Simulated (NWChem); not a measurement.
# SnH₂F₂ (charge +1): single-point calculation (part 1 of 2)

System: SnH₂F₂, charge +1, multiplicity 2.
Method: PBE/def2-SVP, UKS, core potentials def2-SVP (NWChem 7.3.0).

The run did not end well. The geometry is that of the parent species in another charge or spin state. The geometry comes from this level: PBE0-D4/def2-TZVP.

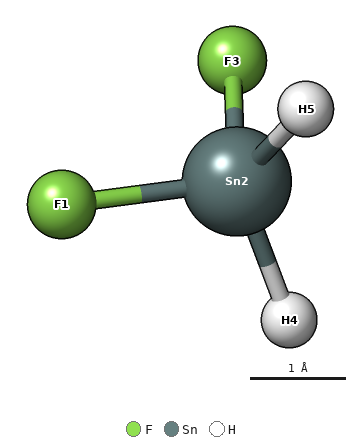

Fig. 1: The input geometry (ball-and-stick view, seen at a tilt; atoms are numbered from 1 in the order of the input). Sticks mark near contacts.

### The input
```
start nw
memory 2200 mb
charge 1

geometry units atomic noautosym nocenter noautoz
   F  -0.64912092 -0.67330942  3.29076907
   Sn  0.24358570 -0.13832795 -0.16289439
   F  -2.32663080  2.09891881 -1.34624089
   H  -0.16516206 -2.92359529 -1.68015550
   H   2.99181440  1.49685206 -0.17952398
end

basis "ao basis" spherical bse
   * library def2-SVP
end

ecp bse
   Sn library def2-SVP
end

dft
   xc xpbe96 cpbe96
   mult 2
   grid xfine
   convergence energy 1e-08
   maxiter 100
   mulliken
end

task dft energy
```

Hardware: 1 thread of INTEL XEON PLATINUM @ 2.10GHz (Emerald Rapids), 24 GiB of memory available, shared host.

Launch command:
```bash
nwchem nw.nw > nw.out
```

### What the program printed
```
Northwest Computational Chemistry Package (NWChem) 7.3.0
             --------------------------------------------------------

           Job information
           ---------------

    nwchem branch   = 7.3.0
    use scalapack   = T
    input           = nw.nw
    prefix          = nw.
    data base       = ./nw.db
    status          = startup
    nproc           =        1

           Memory information
           ------------------

    heap     =     72089596 doubles =      550.0 Mbytes
    stack    =     72089601 doubles =      550.0 Mbytes
    global   =    144179200 doubles =     1100.0 Mbytes (distinct from heap & stack)
    total    =    288358397 doubles =     2200.0 Mbytes
    verify   = yes
    hardfail = no

           Directory information
           ---------------------

  0 permanent = .
  0 scratch   = .

                                NWChem Input Module
                                -------------------

                             Geometry "geometry" -> ""
                             -------------------------

 Output coordinates in a.u. (scale by  1.000000000 to convert to a.u.)

  No.       Tag          Charge          X              Y              Z
 ---- ---------------- ---------- -------------- -------------- --------------
    1 F                    9.0000    -0.64912092    -0.67330942     3.29076907
    2 Sn                  50.0000     0.24358570    -0.13832795    -0.16289439
    3 F                    9.0000    -2.32663080     2.09891881    -1.34624089
    4 H                    1.0000    -0.16516206    -2.92359529    -1.68015550
    5 H                    1.0000     2.99181440     1.49685206    -0.17952398

      Atomic Mass
      -----------

      F                 18.998400
      Sn               117.901800
      H                  1.007825

 Effective nuclear repulsion energy (a.u.)     301.8449363627

            Nuclear Dipole moment (a.u.)
            ----------------------------
        X                 Y               Z
 ---------------- ---------------- ----------------
   -11.7758281400     4.4873437800     7.4963546400

            XYZ format geometry
            -------------------
     5
 geometry
 F                    -0.34350002    -0.35630003     1.74140012
 Sn                    0.12890001    -0.07320000    -0.08620001
 F                    -1.23120009     1.11070008    -0.71240005
 H                    -0.08740000    -1.54710011    -0.88910007
 H                     1.58320011     0.79210006    -0.09500001

 ==============================================================================
                                internuclear distances
 ------------------------------------------------------------------------------
       center one      |      center two      | atomic units |       a.u.
 ------------------------------------------------------------------------------
    2 Sn               |   1 F                |     3.60707  |     3.60707
    3 F                |   2 Sn               |     3.60716  |     3.60716
    4 H                |   2 Sn               |     3.19795  |     3.19795
    5 H                |   2 Sn               |     3.19794  |     3.19794
 ------------------------------------------------------------------------------
                         number of included internuclear distances:          4
 ==============================================================================

 ==============================================================================
                                 internuclear angles
 ------------------------------------------------------------------------------
        center 1       |       center 2       |       center 3       |  degrees
 ------------------------------------------------------------------------------
    1 F                |   2 Sn               |   3 F                |   103.28
    1 F                |   2 Sn               |   4 H                |   107.07
    1 F                |   2 Sn               |   5 H                |   107.07
    3 F                |   2 Sn               |   4 H                |   107.07
    3 F                |   2 Sn               |   5 H                |   107.07
    4 H                |   2 Sn               |   5 H                |   123.55
 ------------------------------------------------------------------------------
                            number of included internuclear angles:          6
 ==============================================================================

 Summary of "ao basis" -> "" (spherical)
 ------------------------------------------------------------------------------
       Tag                 Description            Shells   Functions and Types
 ---------------- ------------------------------  ------  ---------------------
 *                          def2-SVP                  on all atoms

                 ECP       "ecp basis" -> "" (cartesian)
                -----
  [basis functions not shown]

                                 NWChem DFT Module
                                 -----------------

                      Basis "ao basis" -> "ao basis" (spherical)
                      -----
  [basis functions not shown]

 Summary of "ao basis" -> "ao basis" (spherical)
 ------------------------------------------------------------------------------
       Tag                 Description            Shells   Functions and Types
 ---------------- ------------------------------  ------  ---------------------
 F                          def2-SVP                 6       14   3s2p1d
 Sn                         def2-SVP                10       26   4s4p2d
 H                          def2-SVP                 3        5   2s1p

 Summary of "ao basis" -> "ao basis" (spherical)
 ------------------------------------------------------------------------------
       Tag                 Description            Shells   Functions and Types
 ---------------- ------------------------------  ------  ---------------------
 F                          def2-SVP                 6       14   3s2p1d
 Sn                         def2-SVP                10       26   4s4p2d
 H                          def2-SVP                 3        5   2s1p

  Caching 1-el integrals
  itol2e modified to match energy
  convergence criterion.
  tol_rho modified to match energy
  convergence criterion.

            General Information
            -------------------
          SCF calculation type: DFT
          Wavefunction type:  spin polarized.
          No. of atoms     :     5
          No. of electrons :    41
           Alpha electrons :    21
            Beta electrons :    20
          Charge           :     1
          Spin multiplicity:     2
          Use of symmetry is: off; symmetry adaption is: off
          Maximum number of iterations: 100
          AO basis - number of functions:    64
                     number of shells:    28
          Convergence on energy requested:  1.00D-08
          Convergence on density requested:  1.00D-05
          Convergence on gradient requested:  5.00D-04

              XC Information
              --------------
          PerdewBurkeErnzerhof Exchange Functional  1.000
            Perdew 1991 LDA Correlation Functional  1.000 local
           PerdewBurkeErnz. Correlation Functional  1.000 non-local

             Grid Information
             ----------------
          Grid used for XC integration:  xfine
          Radial quadrature: Mura-Knowles
          Angular quadrature: Lebedev.
          Tag              B.-S. Rad. Rad. Pts. Rad. Cut. Ang. Pts.
          ---              ---------- --------- --------- ---------
          F                   0.50      100           9.0      1454
          Sn                  1.45      205           8.0      1454
          H                   0.35      100          10.0      1202
          Grid pruning is: on
          Number of quadrature shells:   605
          Spatial weights used:  Erf1

          Convergence Information
          -----------------------
          Convergence aids based upon iterative change in
          total energy or number of iterations.
          Levelshifting, if invoked, occurs when the
          HOMO/LUMO gap drops below (HL_TOL):  1.00D-02
          DIIS, if invoked, will attempt to extrapolate
          using up to (NFOCK): 10 stored Fock matrices.

                    Damping( 0%)  Levelshifting(0.5)       DIIS
                  --------------- ------------------- ---------------
          dE  on:    start            ASAP                start
          dE off:    2 iters        100 iters           100 iters

      Screening Tolerance Information
      -------------------------------
          Density screening/tol_rho:  1.00D-11
          AO Gaussian exp screening on grid/accAOfunc:  18
          CD Gaussian exp screening on grid/accCDfunc:  20
          XC Gaussian exp screening on grid/accXCfunc:  20
          Schwarz screening/accCoul:  1.00D-09

      Superposition of Atomic Density Guess
      -------------------------------------

 Sum of atomic energies:        -448.67932376

 Renormalizing density from      42.00 to     41

      Non-variational initial energy
      ------------------------------

 Total energy =    -408.598734
 1-e energy   =    -920.982666
 2-e energy   =     367.774195
 HOMO         =      -0.663967
 LUMO         =      -0.307118

   Time after variat. SCF:      0.3
```

Timing: the NWChem run behind this (5 atoms in its input) was stopped at its time limit after 2.5 min of wall time on one thread of Intel Xeon Platinum 8581C (Emerald Rapids). The machine was shared with other jobs.
